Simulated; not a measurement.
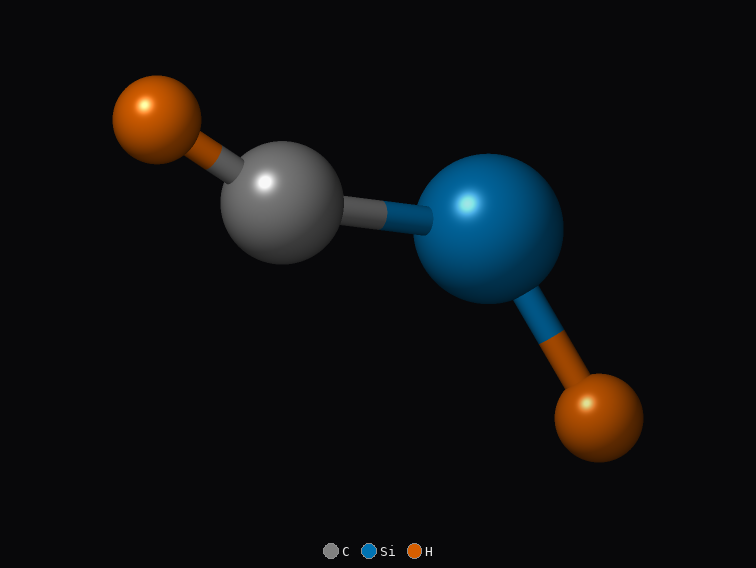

The geometry was computed by an optimisation with PBE0-D4/def2-TZVP. No frequency run is at hand to confirm it as a minimum.

What does the picture show?

The molecule is CH2Si. This geometry has Cs symmetry. All atoms lie on one plane. Coordination: 1 C bent; 1 Si bent.

The parts below concern this one geometry. Atoms keep their numbers from picture to picture.

**Geometry**

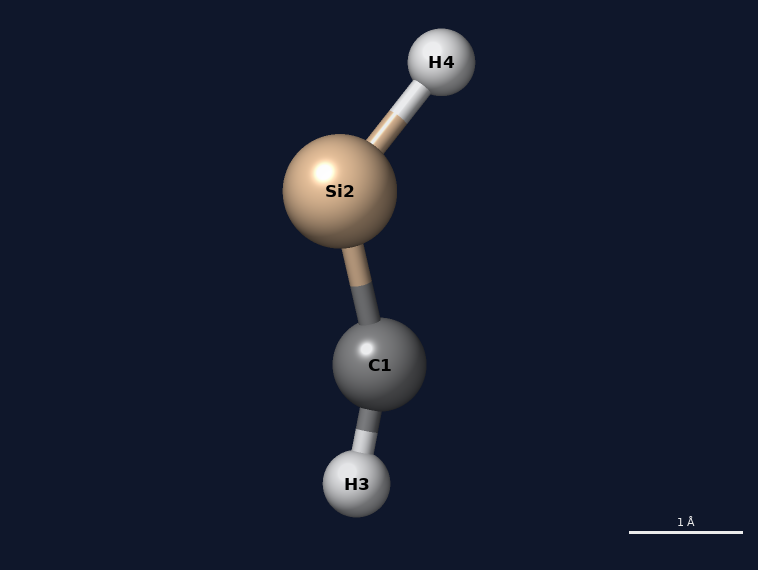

Atoms carry their numbers in the input. No frequency run is at hand to confirm it as a minimum.

List the bonds and their lengths.

| bond | length (Å) |
| --- | --- |
| C1–Si2 | 1.636 |
| C1–H3 | 1.078 |
| Si2–H4 | 1.483 |

**Dipole moment**

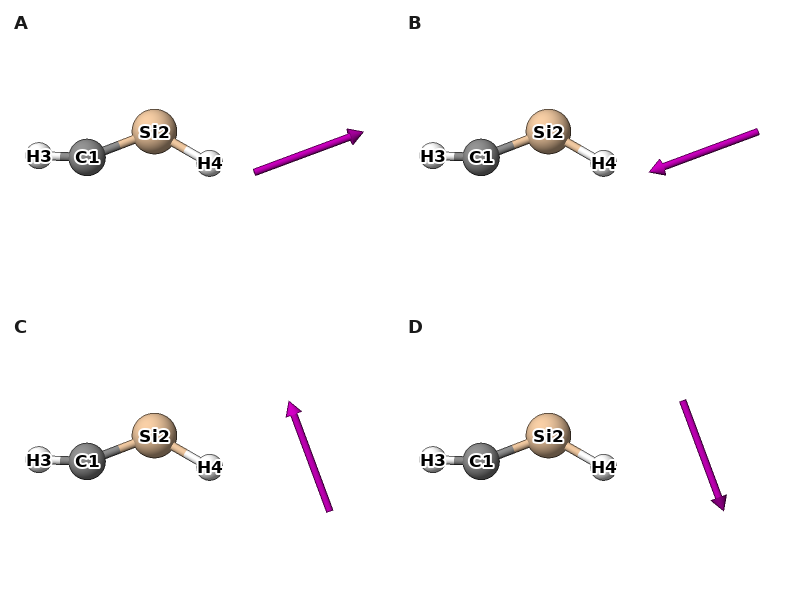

The same molecule four times, each with an arrow. No frequency run is at hand to confirm it as a minimum. Properties computed with RKS PBE0-D4/def2-TZVP.

**Which arrow points along the dipole moment, from the negative to the positive end?**

A. The dipole moment is 1.03 D; it points from the side of H3 to the side of H4 (the outermost atoms at the two ends).

**Electronic properties**

No frequency run is at hand to confirm it as a minimum. Method: RKS PBE0-D4/def2-TZVPP.

**Estimate the HOMO energy (Kohn–Sham orbital).**

−6.88 eV.

**Estimate the LUMO energy (Kohn–Sham orbital).**

−3.07 eV.

**Charges**

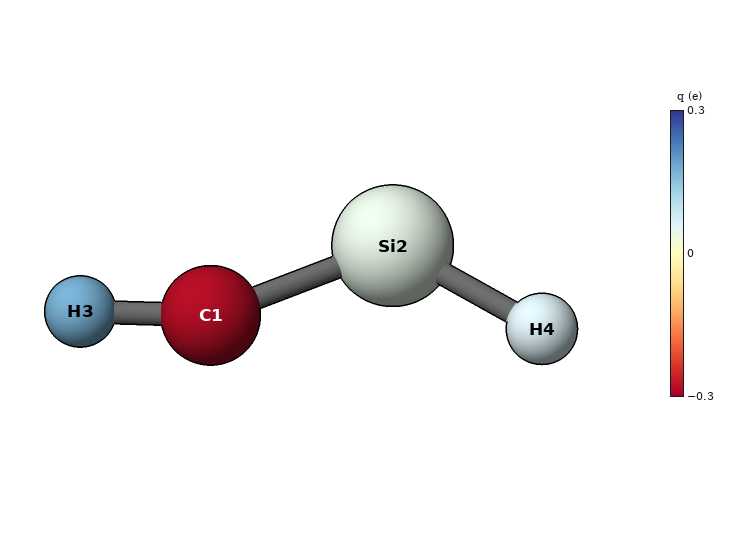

Atoms are coloured by their Mulliken charges. No frequency run is at hand to confirm it as a minimum. Properties computed with RKS PBE0-D4/def2-TZVP.

List the Mulliken charges.

| atom | value (e) |
| --- | --- |
| C1 | −0.28 |
| Si2 | 0.04 |
| H3 | 0.18 |
| H4 | 0.06 |

Mulliken values depend strongly on the basis set and can even reverse the polarity of a bond.

Wall times with 4 atoms in the input: PBE0-D4/def2-TZVPP, 0.55 s; PBE0-D4/def2-TZVP, 3.5 s. They ran on 2 threads of Arm Neoverse V2. Launch command: `dft run in.yaml --threads 2 --pin off --events-out ev --progress --plain --max-ram 4352MiB`. Each time covers all that its run computed. The hosts were shared, so the times are rough. The program was a development build.
